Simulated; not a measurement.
C₃H₉AlSeSi: several calculations on one system

## 1. Relaxation

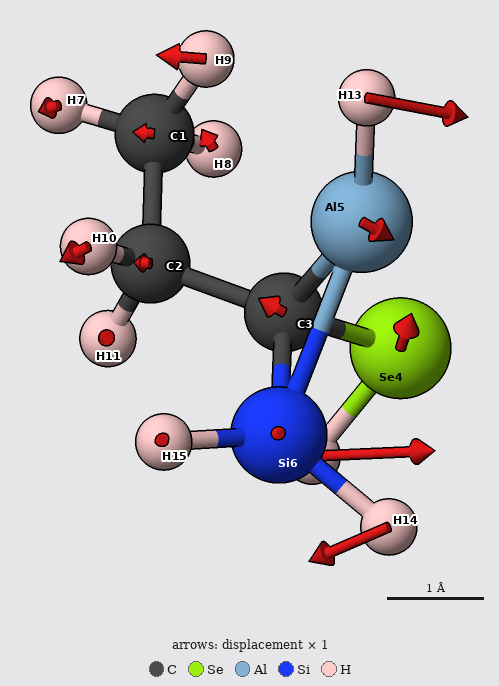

A relaxation of C3H9AlSeSi. The starting structure is drawn; red arrows show the displacements, at their true length. The two geometries are superimposed by the best rigid fit.

Style: ball-and-stick. Shown from a free direction.

The run was meant to prepare an end point of a later path (torsion) calculation, from a guessed geometry; whether the relaxed structure still is that end point isn't judged here.

Theory: RHF/def2-SVP. Settings: no spin polarisation; force threshold 0.015 eV/Å; at most 40 steps.

Atoms of which element are displaced furthest, and by how much?

Hydrogen: up to 1.55 Å, against 0.51 Å for selenium.

What happened in the run?

Over 14 accepted moves (15 points after the start) the energy falls by 1.674 eV. Largest force component: 3 eV/Å at the start, 0.011 eV/Å at the end. The line search rejected the trial step at point 11 of the run, counted from 0. The largest move after the best rigid fit is that of an H atom, 1.55 Å. By element the largest moves are H 1.55 Å, Se 0.51 Å, Al 0.43 Å, C 0.34 Å, Si 0.13 Å. Near-neighbour distances that change, for instance: Al–Se 3.243 → 2.575 Å, C–Se 1.889 → 2.014 Å, H–Se 1.552 → 1.461 Å, C–Si 1.853 → 1.930 Å. Bond angles that change, for instance: Se–C–Al 113.9° → 80.0°, C–C–Al 116.2° → 145.8°, Al–Si–H 108.4° → 131.1°. Among other motions, torsion angles change about C–Se by about 45°.

## 2. Relaxation

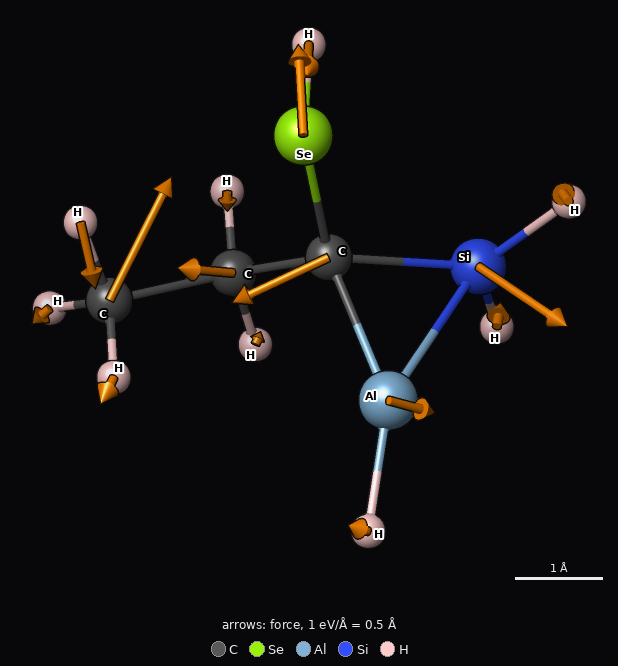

Starting geometry of C3H9AlSeSi with the computed forces as orange arrows. A ball-and-stick model, seen face on.

The run was meant to prepare an end point of a later path (torsion) calculation, from a guessed geometry; whether the relaxed structure still is that end point isn't judged here.

Computed with RHF/def2-SVP.

Input file:
```yaml
crystal:
  periodic: [false, false, false]
  atoms:
    - { symbol: C, position_ang: [1.3479, -1.464, 0.6349] }
    - { symbol: C, position_ang: [0.3627, -0.8031, -0.417] }
    - { symbol: C, position_ang: [1.0698, -0.15842, -1.63583] }
    - { symbol: Se, position_ang: [2.2671, 1.24098, -1.21412] }
    - { symbol: Al, position_ang: [1.74744, -1.40596, -3.01399] }
    - { symbol: Si, position_ang: [-0.03955, 0.18036, -3.08093] }
    - { symbol: H, position_ang: [1.9376, -2.2106, 0.1484] }
    - { symbol: H, position_ang: [0.7555, -1.8601, 1.4428] }
    - { symbol: H, position_ang: [1.9877, -0.6325, 1.0806] }
    - { symbol: H, position_ang: [-0.32182, -1.59481, -0.75148] }
    - { symbol: H, position_ang: [-0.20497, -0.00678, 0.09759] }
    - { symbol: H, position_ang: [1.11101, 2.1046, -0.64169] }
    - { symbol: H, position_ang: [2.19385, -2.86439, -3.38194] }
    - { symbol: H, position_ang: [0.36058, 1.30359, -3.98323] }
    - { symbol: H, position_ang: [-1.2871, -0.57806, -3.18571] }
basis:
  gaussian: { orbitals: def2-SVP }
hamiltonian:
  xc: hf
relax:
  f_tol: 0.015
  max_steps: 40
```

Command:
```bash
dft run input.yaml --threads 2 --pin off --max-ram 3072MiB --backend cpu --events-out ev --progress --plain --runs-dir out
```

> What follows when this structure is relaxed?

It isn't relaxed: the largest force vector, on C1, is 3.26 eV/Å. The final displacements have little in common with the starting forces (cosine between the two patterns 0.20). Over 13 accepted moves (14 points after the start) the energy falls by 1.683 eV. The largest force component goes from 3.1 to 0.011 eV/Å. The line search rejected the trial step at point 10 of the run, counted from 0. The largest move after the best rigid fit is that of H12, 1.55 Å. Largest moves by element: H 1.55 Å, Se 0.50 Å, Al 0.42 Å, C 0.34 Å, Si 0.13 Å. Among the contacts that change: Se4–Al5 3.243 → 2.575 Å, C3–Se4 1.889 → 2.013 Å, Se4–H12 1.552 → 1.461 Å, C3–Si6 1.853 → 1.930 Å. Bond angles that change, for instance: Se4–C3–Al5 113.9° → 80.0°, C2–C3–Al5 116.2° → 145.8°, Al5–Si6–H14 108.4° → 131.2°. Among other motions, torsion angles change about C3–Se4 by about 45°. The run took 68 s on 2 threads of Arm Neoverse V2 (shared host), peak memory 0.5 GiB.

## 3. Path

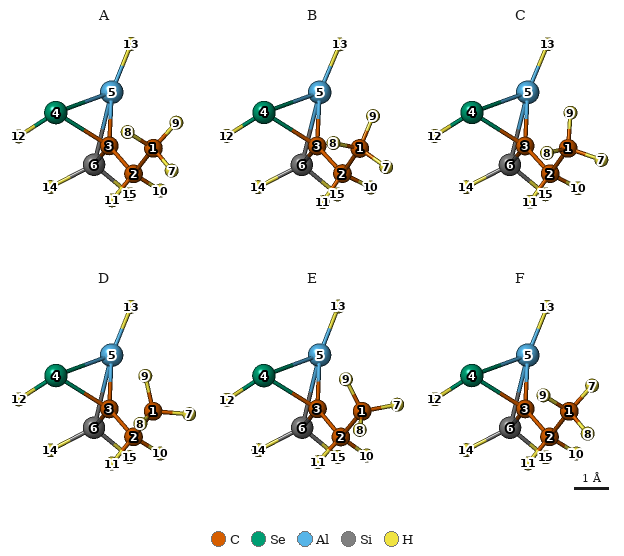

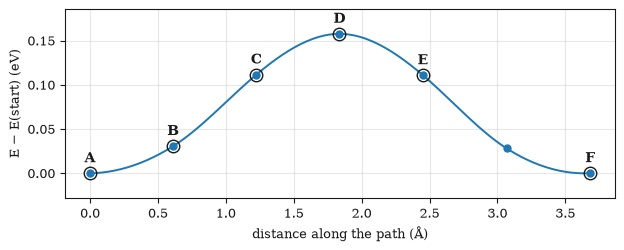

NEB run on C₃H₉AlSeSi. Images are numbered from 0 (start) to 6 (end). Frames A to F are images 0, 1, 2, 3, 4, 6. Style: ball-and-stick. Shown from a free direction.

Computed with RHF/def2-SVP.

Input file:
```yaml
crystal:
  periodic: [false, false, false]
  atoms:
    - { symbol: C, position_ang: [1.469775, -1.563691, 0.442491] }
    - { symbol: C, position_ang: [0.423143, -0.983331, -0.503971] }
    - { symbol: C, position_ang: [-0.24343, 0.299946, -0.037293] }
    - { symbol: Se, position_ang: [-1.285751, 0.155145, 1.679883] }
    - { symbol: Al, position_ang: [0.037, 2.132615, 0.695112] }
    - { symbol: Si, position_ang: [-1.237202, 1.518524, -1.157201] }
    - { symbol: H, position_ang: [1.932913, -2.452974, 0.009278] }
    - { symbol: H, position_ang: [1.028318, -1.856985, 1.397206] }
    - { symbol: H, position_ang: [2.260213, -0.837988, 0.646595] }
    - { symbol: H, position_ang: [0.90632, -0.745191, -1.456686] }
    - { symbol: H, position_ang: [-0.32608, -1.748185, -0.731854] }
    - { symbol: H, position_ang: [-2.669759, 0.262831, 1.225737] }
    - { symbol: H, position_ang: [0.995346, 2.947952, 1.628758] }
    - { symbol: H, position_ang: [-2.695794, 1.27065, -1.301985] }
    - { symbol: H, position_ang: [-0.616911, 1.550081, -2.506771] }
basis:
  gaussian: { orbitals: def2-SVP }
hamiltonian:
  xc: hf
neb:
  order_check: false
  images: 5
  f_tol: 0.03
  max_iterations: 48
  initial_path: idpp
  final_atoms:
    - { symbol: C, position_ang: [1.43733316, -1.58777714, 0.46471104] }
    - { symbol: C, position_ang: [0.3763079, -1.01733693, -0.47190866] }
    - { symbol: C, position_ang: [-0.23585747, 0.30571084, -0.04320395] }
    - { symbol: Se, position_ang: [-1.21744295, 0.27175168, 1.71448794] }
    - { symbol: Al, position_ang: [0.1240614, 2.16137947, 0.59150777] }
    - { symbol: Si, position_ang: [-1.23413375, 1.5001714, -1.18403998] }
    - { symbol: H, position_ang: [2.2527113, -0.8762067, 0.61406608] }
    - { symbol: H, position_ang: [1.86266221, -2.50615184, 0.05386715] }
    - { symbol: H, position_ang: [1.019146, -1.83014117, 1.44397803] }
    - { symbol: H, position_ang: [0.83364789, -0.83660491, -1.44982757] }
    - { symbol: H, position_ang: [-0.40255799, -1.76820365, -0.64055676] }
    - { symbol: H, position_ang: [-2.61384563, 0.40350432, 1.30699342] }
    - { symbol: H, position_ang: [1.1417499, 2.98894063, 1.45040078] }
    - { symbol: H, position_ang: [-2.70326886, 1.28921668, -1.26710131] }
    - { symbol: H, position_ang: [-0.66241211, 1.45114632, -2.55407497] }
```

Run as
```bash
dft run input.yaml --threads 2 --pin off --max-ram 3072MiB --backend cpu --events-out ev --progress --plain --runs-dir out
```

What happens along the path, and what is the barrier?

Answer. The barrier is about 0.158 eV in both directions, with image 3 at the top; the ends have the same energy. The motion is a rotation about the C1–C2 bond by about 120°. No bond forms or breaks between the ends. The band is converged. At the top, the vibrational analysis gives one imaginary mode (262i cm⁻¹), as a transition state must have.

Cost: 2.1 min on 2 threads of Arm Neoverse V2, with other jobs on the host, peak memory 0.5 GiB.
